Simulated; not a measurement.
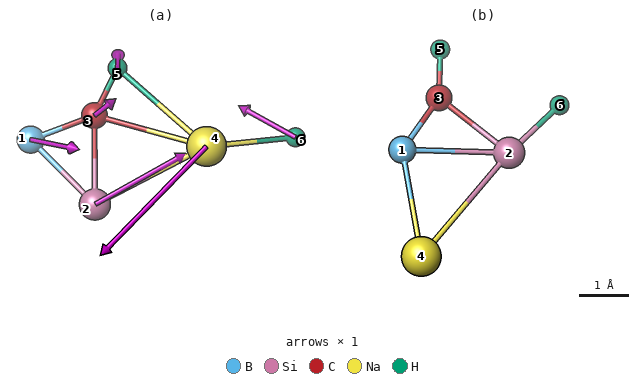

The structure of CH₂BNaSi before (left) and after (right) a relaxation, at one scale. The purple arrows give the displacements, at their true length.

Style: ball-and-stick. Shown face on.

It is one of the separated reactants of a reaction.

Level of theory: RKS PBE-D4/def2-SVP. (force threshold 0.03 eV/Å; at most 250 steps)

What changed between the two?

Answer. Na4 moves most after the best rigid fit: 3.24 Å. By element the largest moves are Na 3.24 Å, Si 2.19 Å, H 1.44 Å, B 1.26 Å, C 0.63 Å. Near-neighbour distances that change, for instance: Si2–H6 4.373 → 1.542 Å, Na4–H6 1.970 → 4.588 Å, Na4–H5 2.518 → 4.719 Å, B1–Na4 3.770 → 2.425 Å. New bonds form, among them: B1–Na4 (3.77 → 2.42 Å), Si2–H6 (4.37 → 1.54 Å). Bonds break, among them: Na4–H6 (1.97 → 4.59 Å). Among the angles between lasting bonds that change: B1–Si2–Na4 109.2° → 51.9°, C3–Si2–Na4 64.2° → 91.8°, Si2–C3–H5 152.8° → 127.2°. Over 36 accepted moves (37 points after the start) the energy falls by 2.589 eV. Largest force component: 2.1 eV/Å at the start, 0.0088 eV/Å at the end. The line search rejected the trial step at point 34 of the run.

Cost: a run of the calculation behind this (6 atoms in its input) needed 93 s of wall time on 2 threads of Intel Xeon Platinum 8259CL. Launch command: `dft run in.yaml --threads 2 --pin off --events-out ev --progress --plain --max-ram 4352MiB`. The host was shared with other jobs. The program was a development build.
